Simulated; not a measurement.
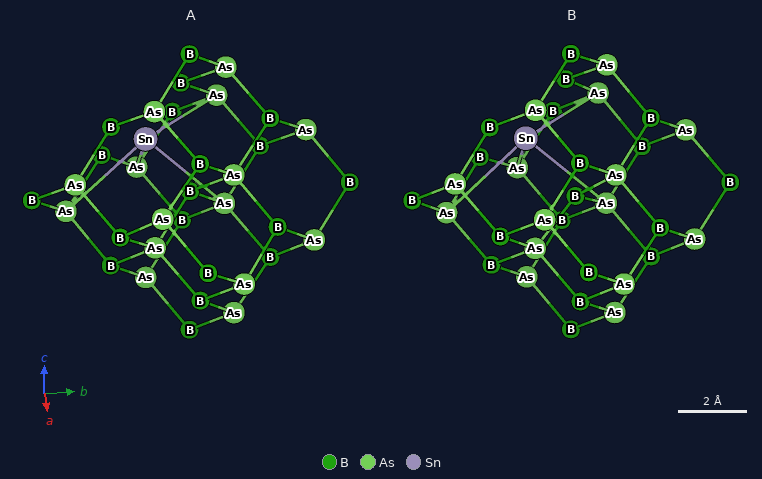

Two geometries of a defect cell of composition B32As31Sn (cell charge +1), drawn at one scale. One is the start of a relaxation, the other its converged end. A ball-and-stick model of the atoms within 5.0 Å of the atom that moves most (axes of the cell of the calculation (origin shifted)), seen from a free direction.

All numbers below come from DFT, PBEsol, PAW, plane waves. Settings: plane-wave cutoff 420 eV; k-point mesh 1 × 1 × 1; mesh shifted by (0.25, 0.25, 0.25); collinear spin; atoms relaxed in a fixed cell; force threshold 0.03 eV/Å; at most 80 steps.

Which geometry has the lower energy?

Answer. Structure B is the relaxed one. The atom that moves furthest is a B atom (0.20 Å along [1 1 −1]). Largest moves by element: B 0.20 Å, As 0.07 Å, Sn 0.03 Å. The cell doesn't change. Some distances before and after: B–Sn 2.072 → 2.297 Å, B–Sn 2.030 → 2.196 Å, B–Sn 2.043 → 2.181 Å, B–Sn 2.062 → 2.194 Å. Bond angles that change, for instance: B–As–B 110.6° → 103.6°, As–B–As 108.8° → 114.4°, B–As–B 109.1° → 103.6°. Over 9 geometry steps the energy falls by 1.547 eV per cell of the calculation. Largest force component: 2.8 eV/Å at the start, 0.016 eV/Å at the end. The program noted that the starting moments weren't kept.

Limits of the set-up: the cell is charged, on a uniform background, and energies carry no finite-size correction.

Cost: the PBEsol relaxation behind this (64 atoms in its input) took 7.3 s of wall time on one NVIDIA GB200 GPU, with 8 threads of Arm Neoverse V2. The command was `dft run in.yaml --threads 8 --pin off --max-ram 118750MiB --runs-dir r --events-out ev --progress --plain --backend cuda --devices 0, --max-vram 170GiB`. The host was shared, and the program was a development build.
